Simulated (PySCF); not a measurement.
# C3H6B2O: the cost of one run

Computed with PySCF 2.14.0, with density-fitted response routines of our own, on a single molecule in the gas phase. Atoms are numbered from 0 throughout.

### 1 The molecule as given

12 atoms, charge 0, multiplicity 1; geometry from: GFN2-xTB. The atoms were then displaced at random by about 0.01 Å, so the start is not that level's minimum.

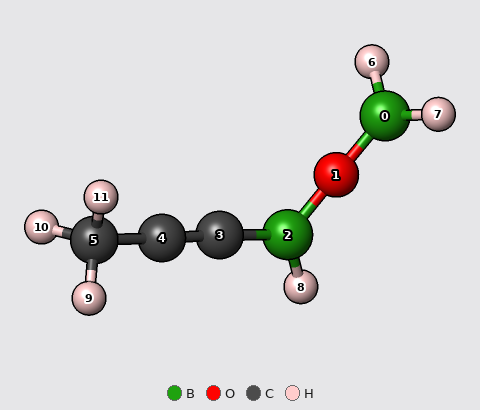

As it starts; boron green, oxygen red, carbon dark grey, hydrogen pink, atoms numbered.

### 2 Optimising the geometry at PBE0-D3(BJ)/def2-SVP

What the job is given:

```
{"job": {"xc": "PBE0", "basis": "def2-SVP", "d3": "d3bj", "grid": 1, "shake": 0.01, "kind": "geom"}, "charge": 0, "multiplicity": 1}
B      3.039040     0.506920     0.718860
O      2.072370     0.000280    -0.000510
B      1.096350    -0.523930    -0.715650
C     -0.309740    -0.323090    -0.317060
C     -1.503280    -0.183930    -0.019830
C     -2.895850    -0.001580     0.343220
H      3.415530     1.617830     0.461230
H      3.502850    -0.075920     1.603770
H      1.383650    -1.155130    -1.646820
H     -3.428600    -0.951380     0.234230
H     -3.357470     0.738850    -0.293800
H     -2.975160     0.322800     1.388060
```

Command:

```console
OMP_NUM_THREADS=1 python probes_run.py task.json out
```

One launch serves the whole session: the jobs run in the order shown.

**Question.** How long does this first job take on 1 thread of Arm Neoverse V1, shared host, and how much memory does it need?

About 28 s, with a peak of 0.45 GiB.
